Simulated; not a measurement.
# Sc on Nb(110): change of the work function

How does Sc on the hollow site change the work function of Nb(110) as the layer fills?

Program: an electronic-structure code. Level of theory: plane-wave DFT, PBE, built-in PAW, in the first sound run; inputs show where later runs differ. Results are calculated unless marked as measured.

### 1. Starting point

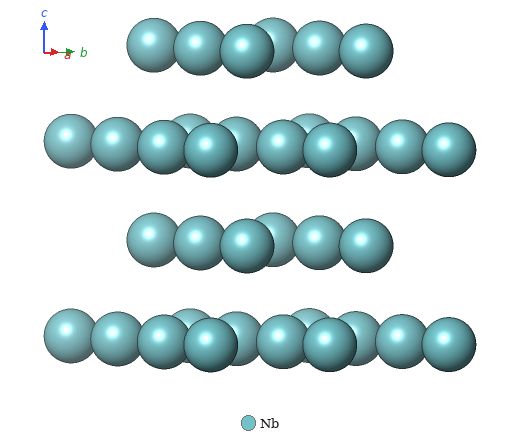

Start, viewed from the side, with the c axis up; niobium teal. 3×2×1 cells are drawn. Some periodic images of atoms are drawn too.

The cell holds 4 atoms: 4 Nb. Its edges and angles: a = 2.858 Å, b = 2.858 Å, c = 25.000 Å, α = 90.0°, β = 90.0°, γ = 70.5°. Vacuum lies along c.

### 2. The clean slab

The bare slab comes first, as the zero from which every change is counted. The two lowest layers are held at bulk places and the upper ones relax. The dipole correction removes the false field that a one-sided slab makes across the periodic vacuum, so each face gets a flat vacuum level of its own.

Input file input.yaml:

```yaml
crystal:
  lattice:
    - [2.3334523779, -1.65, 0.0]
    - [2.3334523779, 1.65, 0.0]
    - [0.0, 0.0, 25.0003571337]
  atoms:
    - { symbol: Nb, position: [0.0, 0.0, 0.3599948573] }
    - { symbol: Nb, position: [0.5, 0.5, 0.4533316191] }
    - { symbol: Nb, position: [0.0, 0.0, 0.5466683809] }
    - { symbol: Nb, position: [0.5, 0.5, 0.6400051427] }
kpoints:
  mp_grid: { grid: [11, 11, 1] }
hamiltonian:
  xc: pbe
scf:
  occupations: { method: fermi_dirac, width: 0.1 }
  convergence: { dr2_threshold: 1.0e-08 }
efield:
  axis: 3
  dipole_correction: true
  ramp_position: 0.97
  ramp_width: 0.06
relax:
  f_tol: 0.02
  max_steps: 60
  constraints: [{ sites: [0, 1] }]
output:
  write_potential: true
  write_density: true
  volumetric_format: npy
```

Started as:

```sh
$ dft run input.yaml --threads 4 --pin off --max-ram 6144MiB --backend cpu --events-out ev --progress --plain --runs-dir out
```

Numbers of over 12 decimals in the logs are rounded to 6 here.

The program printed:

```text
Engine: dft, aarch64-unknown-linux-gnu
Pseudopotentials: kind: paw
Pseudopotential: Nb, paw, valence charge 13, recommended cutoff 420 eV (normal), Nb.paw
Functional definition: PBE
  parameter kappa = 0.804
  parameter beta = 0.066725
  exchange = pbe_x(kappa = kappa, mu = beta*pi^2/3)
  correlation = pbe_c(beta = beta)
Crystal: 4 atoms, lattice volume = 192.513 Å³
Basis set: ecut = 420 eV, 3769 PW (Γ), exchange–correlation on 40×40×360 points (8 copies of the dense FFT grid, shifted against one another)
Bands: 32, of which v1, the nominal top of the filled ones, is band 26 counted from 1 (25 counted from 0)
Symmetry: 4 space group operations
k-points: 36 of 121
Non-local potential: Nb, projectors of the file, l = 0: 3, l = 1: 2, l = 2: 2, l = 3: 1
PAW form: soft (Blöchl's): semilocal exchange-correlation on the pseudo side does not see the compensation charge
PAW one-centre angular grid: Nb, 590 points (default); XC on 64 Gauss nodes
Initial density: superposition of atomic densities (neutral atoms: chi_scale 0, normalization atom), corrected by the library's trained network
Initial wavefunctions: pseudopotential atomic-orbital guess
Functional: x = pbe(κ = 0.804, μ = 0.219515), c = pbe(β = 0.066725)
SCF iter   1: F=—  HF=-18207.305122 eV  |F-HF|=—  |Δ(HF+E_count)|=         —  Δρ=9.53e-3  dr2=3.20e0  ethr=1.77e-3  p=0.000 e·Å  D=2.85e-14 V/Å  ΔV_dip=-0.00 eV  dr2_dipole=2.46e-7  V_vac-E_F(+/−)=4.88/4.88 eV  ⟨swp⟩=7.8  Hψ=5511  notcnv=0
efield: sawtooth ramp at fractional position 0.9700 (set: `efield.ramp_position`, or a place that a band, a saddle search or an elastic batch's reference lends), width 0.0600; the density the first Hamiltonian is built on has a dipole p = 0.000 e·Å; the dipole correction subtracts the counter field D = 2.85e-14 V/Å, which shifts the + side's vacuum level by -0.00 eV against the − side's; the planar-averaged density in the ramp window peaks in size at 3.8e-6 e/Å³
preconditioner: auto → LDOS  [metal: Δε(μ)=0.027 eV  Ē_g=3.353 eV  σ=0.100 eV  W_gap=0.07  n_scr=16 (ndim 8)  ℏωp=12.0 eV  f_vac=0.550  D(μ)=5.55/eV (n_scr^D=18)  β→1.0]
SCF iter   2: F=—  HF=-18207.205434 eV  |F-HF|=—  |Δ(HF+E_count)|=   9.97e-2  Δρ=2.37e-3  dr2=4.31e-2  ethr=1.77e-3  p=0.000 e·Å  D=4.34e-5 V/Å  ΔV_dip=-0.00 eV  dr2_dipole=4.30e-7  V_vac-E_F(+/−)=4.52/4.53 eV  ⟨swp⟩=1.9  Hψ=1509  notcnv=0
SCF iter   3: F=—  HF=-18207.205955 eV  |F-HF|=—  |Δ(HF+E_count)|=   5.22e-4  Δρ=7.17e-4  dr2=6.64e-3  ethr=8.29e-5  p=0.000 e·Å  D=6.08e-6 V/Å  ΔV_dip=-0.00 eV  dr2_dipole=3.43e-9  V_vac-E_F(+/−)=4.55/4.55 eV  ⟨swp⟩=2.5  Hψ=1665  notcnv=0
SCF iter   4: F=—  HF=-18207.205758 eV  |F-HF|=—  |Δ(HF+E_count)|=   1.97e-4  Δρ=1.83e-4  dr2=1.15e-4  ethr=1.28e-5  p=0.000 e·Å  D=4.83e-6 V/Å  ΔV_dip=-0.00 eV  dr2_dipole=6.43e-11  V_vac-E_F(+/−)=4.53/4.53 eV  ⟨swp⟩=2.1  Hψ=1514  notcnv=0
SCF iter   5: F=—  HF=-18207.205759 eV  |F-HF|=—  |Δ(HF+E_count)|=   7.82e-7  Δρ=4.39e-5  dr2=4.87e-6  ethr=2.20e-7  p=0.000 e·Å  D=1.77e-6 V/Å  ΔV_dip=-0.00 eV  dr2_dipole=1.40e-10  V_vac-E_F(+/−)=4.53/4.53 eV  ⟨swp⟩=2.9  Hψ=2026  notcnv=0
SCF iter   6: F=—  HF=-18207.205616 eV  |F-HF|=—  |Δ(HF+E_count)|=   1.43e-4  Δρ=1.62e-5  dr2=5.65e-7  ethr=9.36e-9  p=0.000 e·Å  D=9.65e-7 V/Å  ΔV_dip=-0.00 eV  dr2_dipole=1.03e-13  V_vac-E_F(+/−)=4.53/4.53 eV  ⟨swp⟩=2.6  Hψ=2134  notcnv=0
SCF iter   7: F=—  HF=-18207.205616 eV  |F-HF|=—  |Δ(HF+E_count)|=   3.90e-7  Δρ=5.69e-6  dr2=1.97e-7  ethr=1.09e-9  p=0.000 e·Å  D=3.14e-7 V/Å  ΔV_dip=-0.00 eV  dr2_dipole=5.66e-12  V_vac-E_F(+/−)=4.53/4.53 eV  ⟨swp⟩=2.5  Hψ=2112  notcnv=0
SCF iter   8: F=-18207.205616 eV  HF=-18207.205616 eV  |F-HF|=1.47e-8  |Δ(HF+E_count)|=   3.00e-8  Δρ=1.50e-6  dr2=6.77e-9  ethr=1.92e-11  p=0.000 e·Å  D=1.66e-7 V/Å  ΔV_dip=-0.00 eV  dr2_dipole=4.43e-13  V_vac-E_F(+/−)=4.53/4.53 eV  ⟨swp⟩=8.8  Hψ=9054  notcnv=0
SCF 1 converged in 8 iterations: F = -18207.205616 eV  dr2 = 6.77e-9
  greatest PAW one-centre occupation: 0.998 electrons in one spin orbital (limit 2), on the Nb atom at site 1 (counted from 0), in its partial waves of l = 0
relax step   1: F+E_penalty+E_count = -18207.20561635 eV  Δ(F+E_penalty+E_count) = +0.000e0 eV  max|allowed force component| = 4.320e-1 eV/Å  Δτ_max = 0.0000 Å  (8 SCF iters, accepted)
Initial density: handed on by an earlier stage of this run
Initial wavefunctions: those handed on with the density
iter 1 solved again at ethr=1.01e-3 eV; its pass at ethr=3.10e-3 eV (dr2=5.26e-1 eV) is discarded
SCF iter   1: F=—  HF=-18207.243006 eV  |F-HF|=—  |Δ(HF+E_count)|=         —  Δρ=7.87e-3  dr2=6.10e-1  ethr=1.01e-3  p=0.000 e·Å  D=4.74e-7 V/Å  ΔV_dip=-0.00 eV  dr2_dipole=3.47e-2  V_vac-E_F(+/−)=4.55/4.55 eV  ⟨swp⟩=1.3  Hψ=4218  notcnv=0
efield: sawtooth ramp at fractional position 0.9700 (set: `efield.ramp_position`, or a place that a band, a saddle search or an elastic batch's reference lends), width 0.0600; the density the first Hamiltonian is built on has a dipole p = 0.000 e·Å; the dipole correction subtracts the counter field D = 4.74e-7 V/Å, which shifts the + side's vacuum level by -0.00 eV against the − side's; the planar-averaged density in the ramp window peaks in size at 1.8e-6 e/Å³
preconditioner: auto → LDOS  [metal: Δε(μ)=0.025 eV  Ē_g=3.380 eV  σ=0.100 eV  W_gap=0.06  n_scr=16 (ndim 8)  ℏωp=12.0 eV  f_vac=0.554  D(μ)=5.05/eV (n_scr^D=16)  β→1.0]
SCF iter   2: F=—  HF=-18207.211273 eV  |F-HF|=—  |Δ(HF+E_count)|=   3.17e-2  Δρ=3.77e-3  dr2=9.41e-2  ethr=1.01e-3  p=0.009 e·Å  D=8.23e-3 V/Å  ΔV_dip=-0.21 eV  dr2_dipole=4.48e-3  V_vac-E_F(+/−)=4.33/4.54 eV  ⟨swp⟩=2.9  Hψ=1780  notcnv=0
SCF iter   3: F=—  HF=-18207.203972 eV  |F-HF|=—  |Δ(HF+E_count)|=   7.30e-3  Δρ=1.72e-3  dr2=2.63e-2  ethr=1.81e-4  p=0.003 e·Å  D=3.26e-3 V/Å  ΔV_dip=-0.08 eV  dr2_dipole=1.81e-6  V_vac-E_F(+/−)=4.46/4.54 eV  ⟨swp⟩=3.1  Hψ=2260  notcnv=0
SCF iter   4: F=—  HF=-18207.200350 eV  |F-HF|=—  |Δ(HF+E_count)|=   3.62e-3  Δρ=4.64e-4  dr2=2.02e-3  ethr=5.06e-5  p=0.004 e·Å  D=4.06e-3 V/Å  ΔV_dip=-0.10 eV  dr2_dipole=2.57e-5  V_vac-E_F(+/−)=4.44/4.54 eV  ⟨swp⟩=2.1  Hψ=1587  notcnv=0
SCF iter   5: F=—  HF=-18207.200201 eV  |F-HF|=—  |Δ(HF+E_count)|=   1.49e-4  Δρ=9.45e-5  dr2=5.42e-5  ethr=3.88e-6  p=0.005 e·Å  D=4.40e-3 V/Å  ΔV_dip=-0.11 eV  dr2_dipole=9.87e-7  V_vac-E_F(+/−)=4.43/4.54 eV  ⟨swp⟩=2.1  Hψ=1535  notcnv=0
SCF iter   6: F=—  HF=-18207.200208 eV  |F-HF|=—  |Δ(HF+E_count)|=   7.62e-6  Δρ=2.58e-5  dr2=4.52e-6  ethr=1.04e-7  p=0.005 e·Å  D=4.34e-3 V/Å  ΔV_dip=-0.11 eV  dr2_dipole=1.53e-6  V_vac-E_F(+/−)=4.43/4.53 eV  ⟨swp⟩=2.5  Hψ=1805  notcnv=0
[...]
SCF iter   2: F=—  HF=-18207.226476 eV  |F-HF|=—  |Δ(HF+E_count)|=   1.02e-2  Δρ=1.83e-3  dr2=2.03e-2  ethr=3.38e-4  p=-0.000 e·Å  D=-1.77e-4 V/Å  ΔV_dip=0.00 eV  dr2_dipole=3.52e-3  V_vac-E_F(+/−)=4.53/4.53 eV  ⟨swp⟩=2.1  Hψ=1701  notcnv=0
SCF iter   3: F=—  HF=-18207.225718 eV  |F-HF|=—  |Δ(HF+E_count)|=   7.58e-4  Δρ=9.16e-4  dr2=7.50e-3  ethr=3.91e-5  p=0.003 e·Å  D=2.41e-3 V/Å  ΔV_dip=-0.06 eV  dr2_dipole=6.14e-5  V_vac-E_F(+/−)=4.47/4.53 eV  ⟨swp⟩=3.2  Hψ=2217  notcnv=0
SCF iter   4: F=—  HF=-18207.224712 eV  |F-HF|=—  |Δ(HF+E_count)|=   1.01e-3  Δρ=3.13e-4  dr2=8.81e-4  ethr=1.44e-5  p=0.002 e·Å  D=2.02e-3 V/Å  ΔV_dip=-0.05 eV  dr2_dipole=1.89e-5  V_vac-E_F(+/−)=4.48/4.53 eV  ⟨swp⟩=2.1  Hψ=1544  notcnv=0
SCF iter   5: F=—  HF=-18207.224610 eV  |F-HF|=—  |Δ(HF+E_count)|=   1.02e-4  Δρ=8.07e-5  dr2=5.57e-5  ethr=1.69e-6  p=0.002 e·Å  D=1.75e-3 V/Å  ΔV_dip=-0.04 eV  dr2_dipole=4.87e-7  V_vac-E_F(+/−)=4.49/4.53 eV  ⟨swp⟩=2.3  Hψ=1579  notcnv=0
SCF iter   6: F=—  HF=-18207.224606 eV  |F-HF|=—  |Δ(HF+E_count)|=   4.16e-6  Δρ=1.70e-5  dr2=2.18e-6  ethr=1.07e-7  p=0.002 e·Å  D=1.74e-3 V/Å  ΔV_dip=-0.04 eV  dr2_dipole=4.27e-7  V_vac-E_F(+/−)=4.49/4.53 eV  ⟨swp⟩=2.2  Hψ=1677  notcnv=0
SCF iter   7: F=—  HF=-18207.224457 eV  |F-HF|=—  |Δ(HF+E_count)|=   1.49e-4  Δρ=4.37e-6  dr2=4.10e-8  ethr=4.20e-9  p=0.002 e·Å  D=1.73e-3 V/Å  ΔV_dip=-0.04 eV  dr2_dipole=2.97e-10  V_vac-E_F(+/−)=4.49/4.53 eV  ⟨swp⟩=2.4  Hψ=1954  notcnv=0
SCF iter   8: F=-18207.224457 eV  HF=-18207.224457 eV  |F-HF|=9.66e-9  |Δ(HF+E_count)|=   6.00e-8  Δρ=1.29e-6  dr2=3.04e-9  ethr=1.92e-11  p=0.002 e·Å  D=1.73e-3 V/Å  ΔV_dip=-0.04 eV  dr2_dipole=3.88e-13  V_vac-E_F(+/−)=4.49/4.53 eV  ⟨swp⟩=10.1  Hψ=8454  notcnv=0
SCF 3 converged in 8 iterations: F = -18207.224457 eV  dr2 = 3.04e-9
relax step   3: F+E_penalty+E_count = -18207.22445713 eV  Δ(F+E_penalty+E_count) = -1.884e-2 eV  max|allowed force component| = 2.341e-2 eV/Å  Δτ_max = 0.0571 Å  (8 SCF iters, accepted)
SCF iter   1: F=—  HF=-18207.224866 eV  |F-HF|=—  |Δ(HF+E_count)|=         —  Δρ=6.46e-4  dr2=5.72e-3  ethr=7.82e-5  p=0.002 e·Å  D=1.73e-3 V/Å  ΔV_dip=-0.04 eV  dr2_dipole=5.83e-4  V_vac-E_F(+/−)=4.49/4.53 eV  ⟨swp⟩=1.8  Hψ=1867  notcnv=0
efield: sawtooth ramp at fractional position 0.9700 (set: `efield.ramp_position`, or a place that a band, a saddle search or an elastic batch's reference lends), width 0.0600; the density the first Hamiltonian is built on has a dipole p = 0.002 e·Å; the dipole correction subtracts the counter field D = 1.73e-3 V/Å, which shifts the + side's vacuum level by -0.04 eV against the − side's; the planar-averaged density in the ramp window peaks in size at 8.6e-7 e/Å³
preconditioner: auto → LDOS  [metal: Δε(μ)=0.006 eV  Ē_g=3.328 eV  σ=0.100 eV  W_gap=0.01  n_scr=16 (ndim 8)  ℏωp=12.0 eV  f_vac=0.551  D(μ)=5.25/eV (n_scr^D=16)  β→1.0]
SCF iter   2: F=—  HF=-18207.224659 eV  |F-HF|=—  |Δ(HF+E_count)|=   2.07e-4  Δρ=1.62e-4  dr2=1.58e-4  ethr=1.10e-5  p=0.002 e·Å  D=2.09e-3 V/Å  ΔV_dip=-0.05 eV  dr2_dipole=6.48e-6  V_vac-E_F(+/−)=4.48/4.53 eV  ⟨swp⟩=1.1  Hψ=1442  notcnv=0
SCF iter   3: F=—  HF=-18207.224660 eV  |F-HF|=—  |Δ(HF+E_count)|=   1.79e-6  Δρ=8.67e-5  dr2=6.37e-5  ethr=3.05e-7  p=0.002 e·Å  D=1.85e-3 V/Å  ΔV_dip=-0.05 eV  dr2_dipole=6.18e-6  V_vac-E_F(+/−)=4.49/4.53 eV  ⟨swp⟩=3.5  Hψ=2378  notcnv=0
SCF iter   4: F=—  HF=-18207.224658 eV  |F-HF|=—  |Δ(HF+E_count)|=   1.87e-6  Δρ=1.98e-5  dr2=1.95e-6  ethr=1.22e-7  p=0.002 e·Å  D=1.91e-3 V/Å  ΔV_dip=-0.05 eV  dr2_dipole=6.77e-8  V_vac-E_F(+/−)=4.48/4.53 eV  ⟨swp⟩=2.1  Hψ=1571  notcnv=0
SCF iter   5: F=—  HF=-18207.224507 eV  |F-HF|=—  |Δ(HF+E_count)|=   1.51e-4  Δρ=5.15e-6  dr2=1.68e-7  ethr=3.76e-9  p=0.002 e·Å  D=1.90e-3 V/Å  ΔV_dip=-0.05 eV  dr2_dipole=2.13e-8  V_vac-E_F(+/−)=4.48/4.53 eV  ⟨swp⟩=2.3  Hψ=1867  notcnv=0
SCF iter   6: F=—  HF=-18207.224508 eV  |F-HF|=—  |Δ(HF+E_count)|=   6.32e-8  Δρ=1.86e-6  dr2=1.27e-8  ethr=3.23e-10  p=0.002 e·Å  D=1.89e-3 V/Å  ΔV_dip=-0.05 eV  dr2_dipole=2.78e-11  V_vac-E_F(+/−)=4.48/4.53 eV  ⟨swp⟩=2.4  Hψ=1789  notcnv=0
SCF iter   7: F=-18207.224508 eV  HF=-18207.224508 eV  |F-HF|=1.71e-9  |Δ(HF+E_count)|=   1.13e-8  Δρ=6.45e-7  dr2=1.62e-9  ethr=1.92e-11  p=0.002 e·Å  D=1.89e-3 V/Å  ΔV_dip=-0.05 eV  dr2_dipole=2.65e-10  V_vac-E_F(+/−)=4.48/4.53 eV  ⟨swp⟩=9.9  Hψ=7944  notcnv=0
SCF 4 converged in 7 iterations: F = -18207.224508 eV  dr2 = 1.62e-9
relax step   4: F+E_penalty+E_count = -18207.22450756 eV  Δ(F+E_penalty+E_count) = -5.043e-5 eV  max|allowed force component| = 6.365e-3 eV/Å  Δτ_max = 0.0102 Å  (7 SCF iters, accepted)
NSCF: frozen V_eff on 36 k-points
the band table was solved once a step of the walk had ended and its energy, with any forces and stress, was formed, with the checks that follow a solve (5504 applications of the Hamiltonian). They found nothing against the state; the energy, forces and stress were not computed again (output.eigenvalues in the input reference)
WARN: The output density's exchange-correlation potential varies sharply where the density is thin. Do not read a vacuum level from v_tot or v_xc, or from such a field of the output density. On a cell that repeats whose density bears no net charge and no dipole along the vacuum's axis use v_es (v_loc + v_h of the components); under efield.dipole_correction with no amplitude use v_es + v_field, which holds any externa [...]
SCF converged after 7 iterations
Free energy (F): -18207.224508 eV
Harris-Foulkes:  -18207.224508 eV  (|F-HF|=1.71e-9)
Internal energy: -18207.049825 eV  (E = F + TS)
E sigma→0 (E₀):  -18207.137166 eV
Entropy (-TS):   -0.174683 eV (-43.671 meV/atom)
Fermi energy:    4.002784 eV
Dipole field:    D = 0.001864 V/Å  (p = 0.001984 e·Å, saw-weighted, corrected)
Work function:   Φ+ = 4.4851 eV   Φ− = 4.5317 eV
Levels:          The Fermi level and band energies are counted from a zero that moves with the ramp; work functions are not
--- Per-component energies (eV) ---
  E_band       = -991.022649
  E_kinetic    = 1575.243257
  E_local      = -56409.949376  (includes V_loc(G=0)·N_el)
  E_nonlocal   = 481.652767
  E_hartree    = 27320.615748
  E_xc         = -699.426025
  E_vxc        = -848.092034  (∫ρ·V_xc dr)
  E_paw        = -12294.015018  (= ΣΔE_a)
  E_vpaw       = -431.108752  (= ΣTr[D̂ρ^β])
  E_aug_tail   = 0.000027  (compensation charges beyond the density's cutoff)
  E_efield     = 0.000002  (sawtooth field / dipole correction)
  E_vefield    = 0.000924  (∫n·V_field dr)
  E_ewald      = 21818.828793
  E_smearing   = -0.174683  (= −TS)
  E_closure    = 0.000000  (closes the sum)
  Σ components = -18207.224508   (vs F -18207.224508, Δ=0.00e0)
--- Forces (eV/Å), atoms counted from 1 ---
  atom   1  Nb     0.00000000     0.00000000     0.37911248
  atom   2  Nb     0.00000000     0.00000000    -0.38987372
  atom   3  Nb     0.00000000     0.00000000     0.00439573
  atom   4  Nb     0.00000000     0.00000000     0.00636541
  max |Σ_I F_I| component: 1.05e-7 eV/Å
--- Band table (eV; the first three rows and the last of 36) ---
  k-point 0: bands = [... 22 lower, 3.4633, 3.5103, 3.6844, 4.0713, 4.1754, 4.6362, 4.6630, 5.7048, ... 2 higher]
  k-point 1: bands = [... 22 lower, 3.3794, 3.4679, 3.6416, 3.9903, 4.2794, 4.3705, 4.7471, 5.2229, ... 2 higher]
  k-point 2: bands = [... 22 lower, 3.1658, 3.3250, 3.5708, 3.6814, 3.8095, 4.3389, 4.9238, 5.1158, ... 2 higher]
  k-point 35: bands = [... 22 lower, 2.5917, 3.3361, 3.6353, 5.2136, 5.4972, 6.3287, 6.4209, 6.6436, ... 2 higher]
--- Relaxed structure (4 steps of the walk, 3 accepted, 0 SCFs on fresh bases) ---
  F+E_penalty+E_count = -18207.22450756 eV   max|allowed force component| = 6.365e-3 eV/Å
  atoms:
    - { symbol: Nb, position: [0.0, 0.0, 0.359995] }
    - { symbol: Nb, position: [0.5, 0.5, 0.4533316191] }
    - { symbol: Nb, position: [0.0, 0.0, 0.547843] }
    - { symbol: Nb, position: [0.5, 0.5, 0.637312] }
```

Elapsed: 18 s, on 4 threads of Arm Neoverse V1, shared host; peak memory 0.54 GiB.

Relaxation path:

```tsv
step	energy less that of the first step (eV)	largest force component (eV/Å)
1	0.0000	0.4320
2	0.0056	0.6145
3	-0.0188	0.0234
4	-0.0189	0.0064
```

Relaxation step 2 was tried and not accepted.

The run keeps the 4 symmetry operations that it works with, so distortions that break them were not tested.

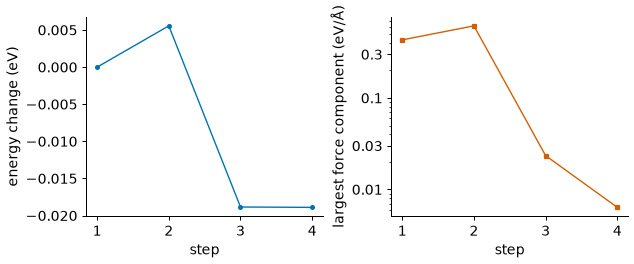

Energy and largest force along the relaxation.

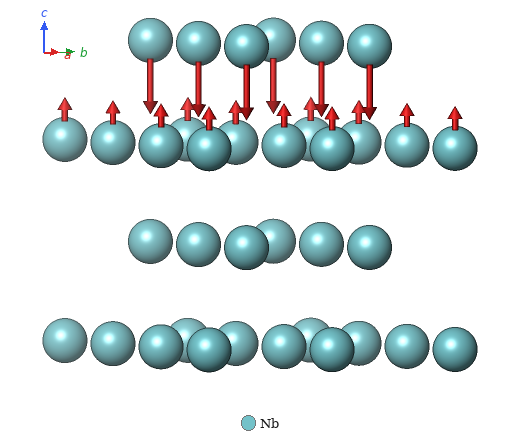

Displacements in the relaxation, exaggerated; the longest in the cell stands for 0.07 Å. 3×2×1 cells are drawn. Some periodic images of atoms are drawn too.

The atoms that moved most (Å):

```tsv
atom	dx	dy	dz	length
Nb4	0.000	0.000	-0.067	0.067
Nb3	0.000	0.000	0.029	0.029
```

Final coordinates:

```xyz
4
Lattice="2.3335 -1.6500 0.0000 2.3335 1.6500 0.0000 0.0000 0.0000 25.0004" Properties=species:S:1:pos:R:3
Nb    0.0000    0.0000    9.0000
Nb    2.3335    0.0000   11.3335
Nb    0.0000    0.0000   13.6963
Nb    2.3335    0.0000   15.9330
```

Numbers from this step:

| Item | Value |
| --- | --- |
| energy at zero smearing | -18207.1372 eV |
| work function, upper face | 4.485 eV |
| work function, lower face | 4.532 eV |
| dipole along the normal | 0.001984 e·Å |
| step between the vacuum levels | -0.04661 eV |

Running mean over 2.333 Å of the planar mean; the ramp of the sawtooth is left out. Electron's electrostatic potential energy less the Fermi level against z:

```tsv
z (Å)	electron's electrostatic potential energy less the Fermi level (eV)
4	4.53
5	4.51
6	4.34
7	2.79
8	-5.86
9	-11.0
10	-10.9
11	-10.9
12	-10.8
13	-10.7
14	-11.2
15	-11.9
16	-11.1
17	-5.17
18	2.99
19	4.32
20	4.47
21	4.48
```

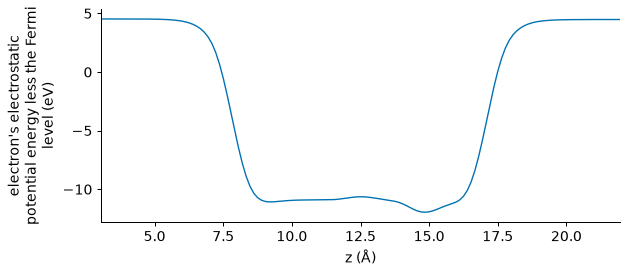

Electron's electrostatic potential energy less the Fermi level against z.

The relaxation took 4 steps and lowered the energy by 0.019 eV; the largest force on the free atoms ends at 0.0064 eV/Å.

The work function of the upper face is 4.49 eV.

(Continued in part 2 of 6.)

[Logs are printed without paths, hosts, clocks, repeated set-up lines and the standing remarks that a program may print on its own settings, such as how far it seeks lower states.]

[Hosts, paths, dates, database ids (printed as entryN), source tags and the programs' standing remarks are cut or masked in the printed files.]

[Maps of the electrostatic potential energy from the program leave out the sawtooth potential of an applied field or a dipole correction, so their vacuum need not be flat; planar profiles and work functions include it.]
